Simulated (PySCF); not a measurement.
Input file:

```
{"job": {"kind": "nmr", "xc": "PBE0", "basis": "pcSseg-1"}, "charge": 0, "multiplicity": 1}
C      2.271725    -0.536451    -0.814592
N      1.205361    -0.497092    -0.172994
Si     0.334148     0.719902     0.694587
O     -1.174935     0.796110     0.112577
C     -2.123989    -0.216698    -0.022535
H      2.936837     0.317995    -0.976382
H      2.595945    -1.475660    -1.259746
H      0.688783     2.122799     0.532151
H      0.419908     0.204941     2.062185
H     -2.957211     0.177949    -0.606419
H     -1.704486    -1.085296    -0.533690
H     -2.490888    -0.529184     0.958831
```

Launched as:

```sh
OMP_NUM_THREADS=1 python probes_run.py task.json out
```

Geometry: GFN2-xTB.

Level of theory: PBE0/pcSseg-1, SCF density, gas phase, non-relativistic (PySCF).

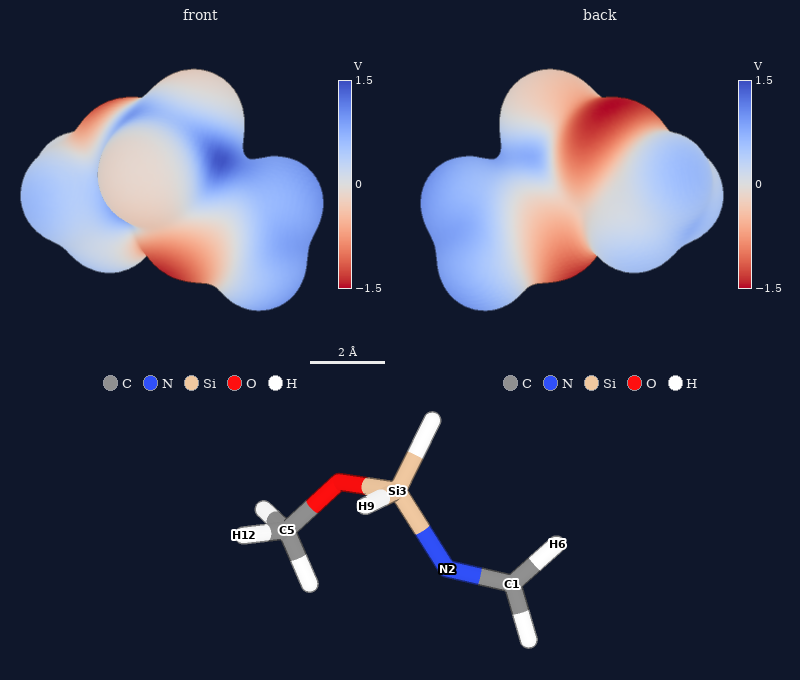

C2H7NOSi (SMILES C=N[SiH2]OC). The molecular electrostatic potential painted on the density surface at 0.002 e/bohr³, seen from the front and from behind; red is negative and blue positive. The bare structure is drawn below in the same view.

Q: Where is the surface potential most negative and most positive?

A: The most negative region (about −1.4 V, or −32 kcal/mol for a unit charge) lies over N2 and O4, the most positive (about +1.3 V, or +30 kcal/mol for a unit charge) over Si3.

Cost: the PBE0/pcSseg-1 NMR shielding run behind this (12 atoms in its input) took 24 s of wall time on one thread of Arm Neoverse N1, with a peak memory of 0.58 GiB. The host was shared with other jobs.
